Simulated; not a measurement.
The electronic bands computed for Al wire along [100], 13 atoms a period.

Computed with an electronic-structure code: DFT PBE, plane waves, PAW; bands of a perfect wire; PAW set soft_1. Run with cutoff 420 eV, 1×1×20 k-mesh, Fermi-Dirac occupations, smearing width 0.05 eV, PAW set soft 1. The program's warnings: xc potential rough in thin density.

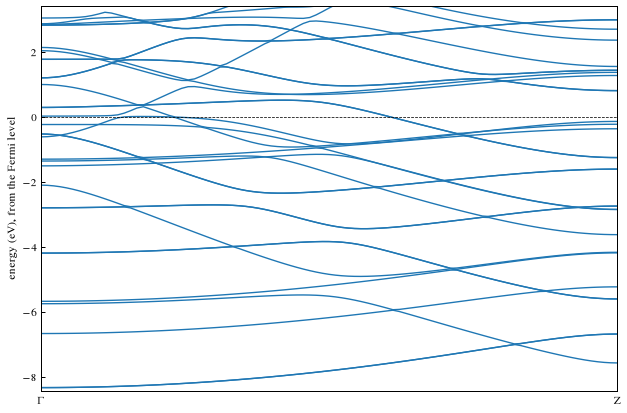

Electronic bands along the path.

Q: What are the main numbers here, and why do they look so?

Of the bands kept, 4 cross the Fermi level on this path. The cell holds 39 valence electrons, an odd number, so without spin polarisation at least one band is left partly filled and the system must be a metal.

The run (SCF, bands and DOS, PBE, Al, 13 atoms, k-mesh 1×1×20, cutoff 420 eV) took 33 s on 4 threads of Arm Neoverse V1, shared host.

[Hosts, paths, dates, database ids (printed as entryN), source tags and the programs' standing remarks are cut or masked in the printed files.]
